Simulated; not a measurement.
## Moving the knobs of a GW run on Te2Mo (2H monolayer)

A base run on Te2Mo (2H monolayer), then changed inputs.

Main program and level: unnamed code; G0W0 on PBE, plane waves, PAW.

## (1) Set-up

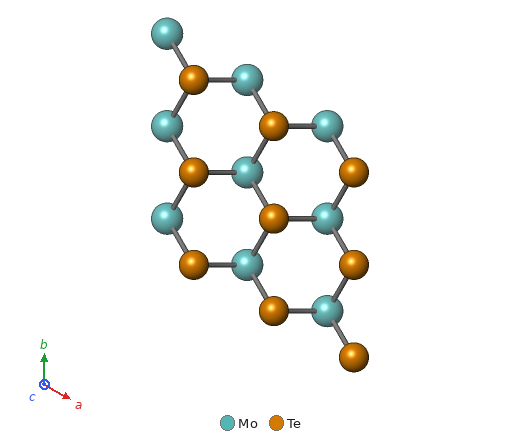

The cell as given, from above (molybdenum teal, tellurium orange). 3×3×1 cells are drawn.

The cell holds 3 atoms: 1 Mo and 2 Te. Cell: a = 3.555 Å, b = 3.555 Å, c = 30.400 Å, α = 90.0°, β = 90.0°, γ = 120.0°. Vacuum lies along c.

The structure was relaxed with PBE. The runs that relaxed it are not among those shown. Spin-orbit coupling is left out unless a step names it. The default PAW set here is soft_2. Its files were made with PBE. The Coulomb interaction is cut off across the vacuum.

## (2) The base run: 9×9×1 mesh, 405 empty bands, screening to 66 eV

Now the one-shot GW correction: screening in the RPA, then the self-energy of the levels asked for.

Contents of input.yaml:

```yaml
crystal:
  lattice:
    - [3.5550178363, 0.0, 0.0]
    - [-1.7775089182, 3.0787357571, 0.0]
    - [0.0, 0.0, 30.4]
  atoms:
    - { symbol: Mo, position: [0.3333333333, 0.6666666667, 0.5] }
    - { symbol: Te, position: [0.6666666667, 0.3333333333, 0.5594686411] }
    - { symbol: Te, position: [0.6666666667, 0.3333333333, 0.4405313589] }
  periodic: [true, true, false]
kpoints:
  mp_grid: { grid: [9, 9, 1] }
hamiltonian:
  xc: pbe
scf:
  occupations: { method: fixed }
gw:
  n_empty_bands: 405
  ecut_chi: 66.0
  qp_bands: [v2, c2]
  qp_kpoints: band_edges
  screening: { model: contour_deformation }
```

On the command line:

```sh
$ dft run input.yaml --threads 3 --pin off --max-ram 92160MiB --backend cuda --events-out ev --progress --plain --runs-dir out --devices 1 --max-vram 13GiB
```

Numbers of over 12 decimals in the logs are rounded to 6 here.

The program printed:

```text
GPUs: using 1 of 1 available (devices: 1).
Engine: dft, x86_64-unknown-linux-gnu
Pseudopotentials: kind: paw
Pseudopotential: Mo, paw, valence charge 14, recommended cutoff 420 eV (normal), Mo.paw
Pseudopotential: Te, paw, valence charge 16, recommended cutoff 420 eV (normal), Te.paw
Functional definition: PBE
  parameter kappa = 0.804
  parameter beta = 0.066725
  exchange = pbe_x(kappa = kappa, mu = beta*pi^2/3)
  correlation = pbe_c(beta = beta)
device memory: the entry about to start is reckoned to put 1.9 GiB on a device that reports 54.3 GiB free (of which the cap on the GPU budget leaves the run 13.0 GiB)
GPU FFT provider: cuFFT
GPU libraries: cuBLAS 13.8.2, cuFFT 12.4.0, cuSOLVER 12.3.4
Crystal: 3 atoms, lattice volume = 332.727 Å³
Basis set: ecut = 420 eV, 6407 PW (Γ)
Bands: 28, of which v1, the nominal top of the filled ones, is band 23 counted from 1 (22 counted from 0)
Symmetry: 12 space group operations
Space group: P-6m2 (ITA 187), of the structure as read, at distance tolerance 6.9e-5 Å
k-points: 12 of 81 (time reversal used)
Non-local potential: Mo, projectors of the file, l = 0: 3, l = 1: 2, l = 2: 2, l = 3: 1
Non-local potential: Te, projectors of the file, l = 0: 2, l = 1: 2, l = 2: 2, l = 3: 2
PAW form: soft (Blöchl's): semilocal exchange-correlation on the pseudo side does not see the compensation charge
PAW one-centre angular grid: Mo, 590 points (default); XC on 64 Gauss nodes
PAW one-centre angular grid: Te, 590 points (default); XC on 64 Gauss nodes
Initial density: superposition of atomic densities (neutral atoms: chi_scale 0, normalization atom), corrected by the library's trained network
Initial wavefunctions: pseudopotential atomic-orbital guess
GPU buffer pool allocated for 124416 grid points (all kernels)
GPU transforms: local potential and band sums: pruned to the plane-wave sphere, on 24×24×216
Functional: x = pbe(κ = 0.804, μ = 0.219515), c = pbe(β = 0.066725)
SCF iter   1: F=—  HF=-18916.724237 eV  |F-HF|=—  |Δ(HF+E_count)|=         —  Δρ=2.27e-3  dr2=6.05e-3  ethr=1.77e-3  ⟨swp⟩=7.3  Hψ=1648  notcnv=0  defer=35
preconditioner: auto → Resta (q_TF=auto, 1.962 Å⁻¹)  ε∞=2.4  [insulator: Δε(μ)=1.091 eV  Ē_g=7.182 eV  n_scr=18 (ndim 8)  ℏωp=8.6 eV  f_vac=0.747  ε∞_Penn≈2.4  vacuum switching on, ρ_ref=3.7e-3 e/Å³]
SCF iter   2: F=—  HF=-18916.726907 eV  |F-HF|=—  |Δ(HF+E_count)|=   2.67e-3  Δρ=1.20e-3  dr2=1.67e-3  ethr=1.32e-5  ⟨swp⟩=4.4  Hψ=865  notcnv=0  defer=36
SCF iter   3: F=—  HF=-18916.729791 eV  |F-HF|=—  |Δ(HF+E_count)|=   2.88e-3  Δρ=6.15e-4  dr2=3.64e-3  ethr=3.63e-6  ⟨swp⟩=3.1  Hψ=635  notcnv=0  defer=36
SCF iter   4: F=—  HF=-18916.729418 eV  |F-HF|=—  |Δ(HF+E_count)|=   3.73e-4  Δρ=1.46e-4  dr2=1.33e-4  ethr=3.63e-6  ⟨swp⟩=2.5  Hψ=446  notcnv=0  defer=36
[...]
E_vpaw       = -905.180656  (= ΣTr[D̂ρ^β])
  E_aug_tail   = -0.000319  (compensation charges beyond the density's cutoff)
  E_ewald      = 45956.990510
  E_smearing   = -0.000000  (= −TS)
  E_closure    = -0.000000  (closes the sum)
  Σ components = -18916.729437   (vs F -18916.729437, Δ=0.00e0)
--- Band table (eV; the first three rows and the last of 12) ---
  k-point 0: bands = [... 19 lower, -6.5072, -5.7409, -5.7409, -5.3199, -1.8302 (-1.8302°), -1.8302 (-1.8302°), -1.5599, -1.5599, ... 1 higher]
  k-point 1: bands = [... 19 lower, -6.3720, -5.9549, -5.6299, -5.3430, -2.4195, -2.3893, -1.8998, -1.6940, ... 1 higher]
  k-point 2: bands = [... 19 lower, -6.4169, -6.0081, -5.8930, -5.5513, -3.2757, -2.7401, -2.5736, -1.4532, ... 1 higher]
  k-point 11: bands = [... 19 lower, -7.7810, -7.7761, -6.5923, -4.8694, -3.7917, -2.9895, -2.3722, -0.8669, ... 1 higher]
  ° read free of the cell's end (the report's vacuum.weakly_bound_levels)
--- G₀W₀: contour deformation, 7 samples at zero and on the imaginary axis and 3 off it, 81 q-points, 405 empty bands' worth ---
  eigenvalues of the whole cell's RPA ε∞ on this k-mesh (on a slab, of 1 + 4πα/V) = 1.1996, 5.2422, 5.2422; static W/v taken at q = 0 is 0.398447
  bands read: the sum over 428 bands ends inside a degenerate multiplet in 1 slot, whose members it reads at an even weight; the widest, k=0: bands 428 to 429 (counted from 1) at 1/2 each
  gw.qp_kpoints: band_edges: 11 of 12 stored k-points solved, in 1 pass; an edge of the gap read off the rows below is read off those points alone
    valence top: of the k-points left out ik 2 came nearest to being solved in a further pass, in band 23 (counted from 1, as in the quasiparticle table): it holds the edge there only if its correction is more favourable than any solved in that band by at least 0.682 eV; those differ by 0.302 eV
    conduction bottom: of the k-points left out ik 2 came nearest to being solved in a further pass, in band 24 (counted from 1, as in the quasiparticle table): it holds the edge there only if its correction is more favourable than any solved in that band by at least 0.355 eV; those differ by 0.195 eV
    ik  band        ε_KS         Σx   Σc(E_QP)       V_xc       Z   E_QP_lin       E_QP  E_QP is
     0    22     -5.7409   -19.6365     0.9995   -18.7537  0.6973    -5.6246    -5.6241  root
     0    23     -5.3199   -17.8392     0.8077   -17.0459  0.6889    -5.3054    -5.3054  root
     0    24     -1.8302   -12.5591    -3.7445   -16.7845  0.6893    -1.3322    -1.3492  root
     0    25     -1.8302   -12.5591    -3.7445   -16.7845  0.6893    -1.3322    -1.3492  root
     1    22     -5.6299   -17.3051     1.1779   -15.9758  0.7137    -5.7823    -5.7814  root
     1    23     -5.3430   -18.0446     0.8075   -17.2672  0.6884    -5.3129    -5.3128  root
     1    24     -2.4195   -12.8186    -3.6245   -16.9878  0.7092    -1.8583    -1.8748  root
     1    25     -2.3893   -12.3108    -3.7885   -16.5456  0.6790    -1.9263    -1.9431  root
[...]
11    22     -6.5923   -18.2883     1.9738   -16.1415  0.6802    -6.7673    -6.7653  root
    11    23     -4.8694   -18.2090     0.2237   -18.1071  0.6887    -4.7480    -4.7476  root
    11    24     -3.7917   -15.3738    -3.5609   -19.5768  0.6837    -3.1305    -3.1495  root
    11    25     -2.9895   -12.8799    -3.7189   -17.1910  0.7067    -2.3798    -2.3973  root
[key lines of the parts left out:]
SCF converged after 7 iterations
Free energy (F): -18916.729437 eV
Fermi energy:    -4.869433 eV
```

Run time: 74 s. Hardware: 1 × NVIDIA H100 80GB HBM3 (shared by 6 runs) with 3 threads of AMD EPYC 7R13 (Zen 3), shared host; peak memory 2.2 GiB.

Numbers from this step:

```
bands summed                                 : 428
plane waves in the screening matrix          : 419
q-points in the mesh                         : 81
G0W0 gap on the mesh                         : 1.598 eV
k of the valence top                         : 0.3333, 0.3333, 0
k of the conduction bottom                   : 0.3333, 0.3333, 0
starting gap on the mesh                     : 1.078 eV
Z at the valence top                         : 0.6887
Z at the conduction bottom                   : 0.6837
least direct G0W0 gap on the computed points : 1.598 eV
```

The gap on the mesh goes from 1.08 eV to 1.60 eV, a correction of +0.52 eV. Between the two edge states, bare exchange in place of the xc potential would open the gap by 4.30 eV, and correlation takes back 3.78 eV.

## (3) Variant: frequency model

input.yaml, as its differences from that of step 2:

```diff
@@ -21,2 +21,2 @@
   qp_kpoints: band_edges
-  screening: { model: contour_deformation }
+  screening: { model: godby_needs }
```

The program printed:

```text
GPUs: using 1 of 1 available (devices: 1).
[...]
GPU FFT provider: cuFFT
GPU libraries: cuBLAS 13.8.2, cuFFT 12.4.0, cuSOLVER 12.3.4
Crystal: 3 atoms, lattice volume = 332.727 Å³
Basis set: ecut = 420 eV, 6407 PW (Γ)
Bands: 28, of which v1, the nominal top of the filled ones, is band 23 counted from 1 (22 counted from 0)
[... 1 set-up line as in the run before ...]
[...]
k-points: 12 of 81 (time reversal used)
[...]
GPU buffer pool allocated for 124416 grid points (all kernels)
[...]
SCF iter   1: F=—  HF=-18916.724237 eV  |F-HF|=—  |Δ(HF+E_count)|=         —  Δρ=2.27e-3  dr2=6.05e-3  ethr=1.77e-3  ⟨swp⟩=7.3  Hψ=1648  notcnv=0  defer=35
[...]
SCF iter   7: F=-18916.729437 eV  HF=-18916.729437 eV  |F-HF|=4.05e-8  |Δ(HF+E_count)|=   4.71e-7  Δρ=2.17e-6  dr2=2.00e-8  ethr=2.17e-10  ⟨swp⟩=18.9  Hψ=2041  notcnv=0
SCF 1 converged in 7 iterations: F = -18916.729437 eV  dr2 = 2.00e-8
[...]
NSCF: frozen V_eff on 12 k-points, pencils in batches of 32, up to order 112
[...]
NSCF: frozen V_eff on 12 k-points
G₀W₀ screening: q 1/12
[... further progress lines ...]
[...]
SCF converged after 7 iterations
Free energy (F): -18916.729437 eV
[...]
Internal energy: -18916.729437 eV  (E = F + TS)
E sigma→0 (E₀):  -18916.729437 eV
Fermi energy:    -4.869433 eV
[...]
--- Band table (eV; the first three rows and the last of 12) ---
  k-point 0: bands = [... 19 lower, -6.5072, -5.7409, -5.7409, -5.3199, -1.8302 (-1.8302°), -1.8302 (-1.8302°), -1.5599, -1.5599, ... 1 higher]
  k-point 1: bands = [... 19 lower, -6.3720, -5.9549, -5.6299, -5.3430, -2.4195, -2.3893, -1.8998, -1.6940, ... 1 higher]
  k-point 2: bands = [... 19 lower, -6.4169, -6.0081, -5.8930, -5.5513, -3.2757, -2.7401, -2.5736, -1.4532, ... 1 higher]
  k-point 11: bands = [... 19 lower, -7.7810, -7.7761, -6.5923, -4.8694, -3.7917, -2.9895, -2.3722, -0.8669, ... 1 higher]
  ° read free of the cell's end (the report's vacuum.weakly_bound_levels)
--- G₀W₀: ω_p = 32.3435 eV, 81 q-points, 405 empty bands' worth ---
[...]
GN-PPA: 7701916/13311271 pairs with Re ω̃² < 0 across q-mesh
[...]
0    22     -5.7409   -19.6365     0.9590   -18.7537  0.7692    -5.6647    -5.6646  root
     0    23     -5.3199   -17.8392     0.7388   -17.0459  0.7686    -5.3743    -5.3743  root
     0    24     -1.8302   -12.5591    -3.6305   -16.7845  0.7800    -1.2324    -1.2353  root
     0    25     -1.8302   -12.5591    -3.6305   -16.7845  0.7800    -1.2324    -1.2353  root
     1    22     -5.6299   -17.3051     1.1121   -15.9758  0.7801    -5.8475    -5.8472  root
     1    23     -5.3430   -18.0446     0.7410   -17.2672  0.7679    -5.3793    -5.3793  root
     1    24     -2.4195   -12.8186    -3.5479   -16.9878  0.7818    -1.7950    -1.7982  root
     1    25     -2.3893   -12.3108    -3.6612   -16.5456  0.7793    -1.8130    -1.8157  root
[...]
11    22     -6.5923   -18.2883     1.8657   -16.1415  0.7704    -6.8742    -6.8735  root
    11    23     -4.8694   -18.2090     0.1817   -18.1071  0.7660    -4.7896    -4.7896  root
    11    24     -3.7917   -15.3738    -3.4671   -19.5768  0.7639    -3.0519    -3.0557  root
    11    25     -2.9895   -12.8799    -3.6718   -17.1910  0.7772    -2.3468    -2.3501  root
```

Run time: 95 s. Hardware: 1 × NVIDIA H100 80GB HBM3 (shared by 6 runs) with 3 threads; peak memory 3.1 GiB; 3.6 min of CPU time.

The G0W0 gap on the mesh is 1.734 eV.

Against the base:

```tsv
setting	base	variant
frequency model	contour deformation	plasmon pole
```

```tsv
quantity	variant	base
starting gap on the mesh	1.078	1.078
G0W0 gap on the mesh	1.734	1.598
least direct G0W0 gap on the computed points	1.734	1.598
Z at the valence top	0.766	0.689
Z at the conduction bottom	0.764	0.684
```

## (4) What came out

| Quantity | Value |
| --- | --- |
| base | 1.60 eV, 74 s |
| frequency model | 1.73 eV, 95 s |

In words: Frequency model: the gap moves by +0.14 eV. All runs here use a coarse mesh and modest cutoffs; they test settings and are not final values. The mesh in the plane is coarse for a sheet; gap and any exciton binding can still move on denser ones. The many-body steps are scalar-relativistic: spin-orbit coupling is not in them.

[Paths, hosts, dates, memory and timing lines, banners, echoed tables and standing remarks are left out of the program output.]

[Logs are printed without paths, hosts, clocks, repeated set-up lines and the standing remarks that a program may print on its own settings, such as how far it seeks lower states.]

[Runs of the session that timed out or met a known fault of the program may be left out.]

[Cells called generated may have been cut or substituted from an entry of the Crystallography Open Database or the Materials Project.]

[Hosts, paths, dates, database ids (printed as entryN), source tags and the programs' standing remarks are cut or masked in the printed files.]
